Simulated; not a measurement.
# ZnO and CdO: how the bands change down the column

ZnO and CdO in single layers of one structure, both calculated with the PBE functional. They differ in one element alone, Zn and Cd, which stand in one column of the periodic table. Each panel has its zero at its own valence-band top.

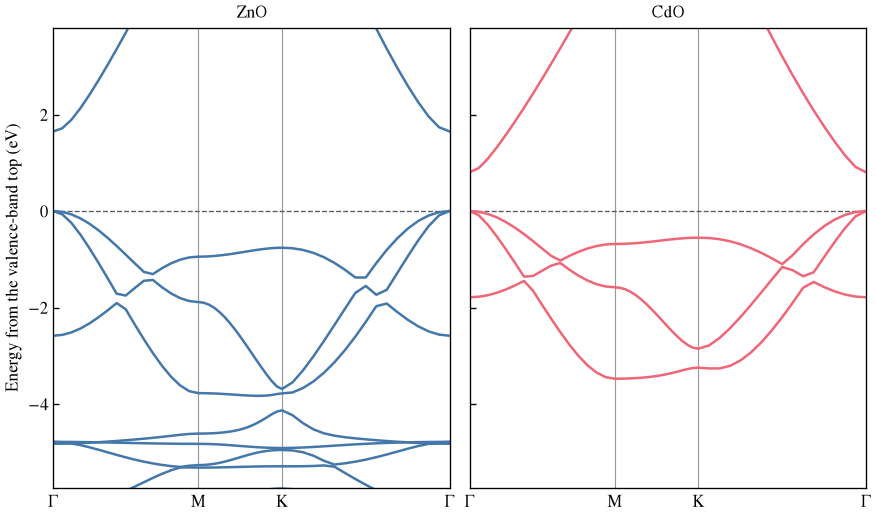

```
compound  a (Å)  gap on the path (eV)    kind  valence top  conduction bottom
     ZnO   3.27                  1.65  direct            Γ                  Γ
     CdO   3.66                  0.81  direct            Γ                  Γ
```

From ZnO to CdO the gap falls, from 1.65 to 0.81 eV. Both gaps are direct on this path. Spin–orbit coupling is left out, which matters most for the heaviest of them.

Wall times of the underlying runs (SCF, bands and DOS, PBE-D3(BJ), 2 atoms, k-mesh 18×18×1, cutoff 420 eV), on shared hosts:

| formula | hardware | wall time |
| --- | --- | --- |
| ZnO | 2 threads of Intel Xeon Platinum 8559C (Emerald Rapids) | 4.6 s |
| CdO | 2 threads of Intel Xeon at 2.50GHz (Skylake/Cascade Lake) | 24 s |
